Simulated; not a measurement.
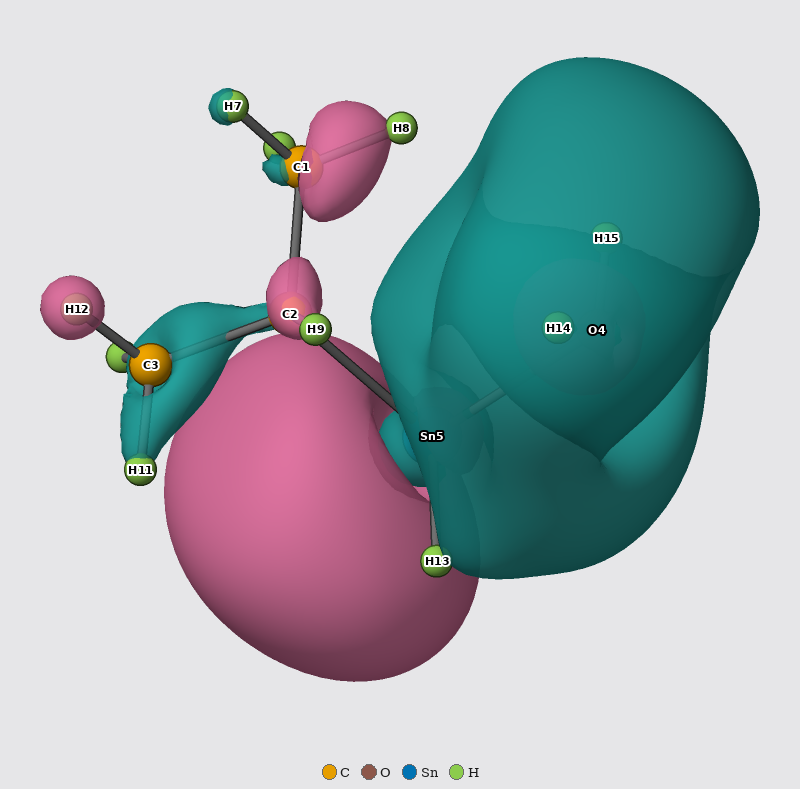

Figure. C₃H₁₀OSn. The LUMO at ±0.06 Å⁻³ᐟ² (teal and pink are the two phases), seen across its widest extent.

Geometry: r2SCAN-D4/def2-SVP; core potentials replace the inner electrons of Sn.

These are results of isolated molecule in a Gaussian basis; Kohn-Sham density functional theory, functional PBE0, not measurements.

```xyz
15

C     1.6451   -0.2643    1.2848
C     0.7441   -1.3522    1.8595
C    -0.7095   -1.1626    1.4322
O     3.2845   -2.9593    2.7082
Sn    1.4141   -3.4197    1.2293
H     1.6481   -0.2830    0.1802
H     1.3259    0.7519    1.5894
H     2.6977   -0.3728    1.6071
H     0.7883   -1.3182    2.9665
H    -0.8234   -1.2395    0.3351
H    -1.3782   -1.9131    1.8872
H    -1.0990   -0.1656    1.7177
H     0.6845   -4.1497    2.6902
H     2.8867   -2.5056    3.4676
H     3.8716   -2.3019    2.3061
```

> What is the character of this orbital?

By Hirshfeld shares it lies mainly on Sn5 (about 60 %), H15 (about 10 %), O4 (about 10 %) and H14 (about 10 %). Its energy is −1.31 eV.

Run time: the run behind this (15 atoms in its input) took 9 s on 2 threads of Intel Xeon at 2.7 GHz. The command was `dft run input.yaml --threads 2 --pin off --max-ram 4350MiB --events-out events.jsonl --progress --plain --runs-dir runs`. The host was shared, so the time is rough. The program was a development build.
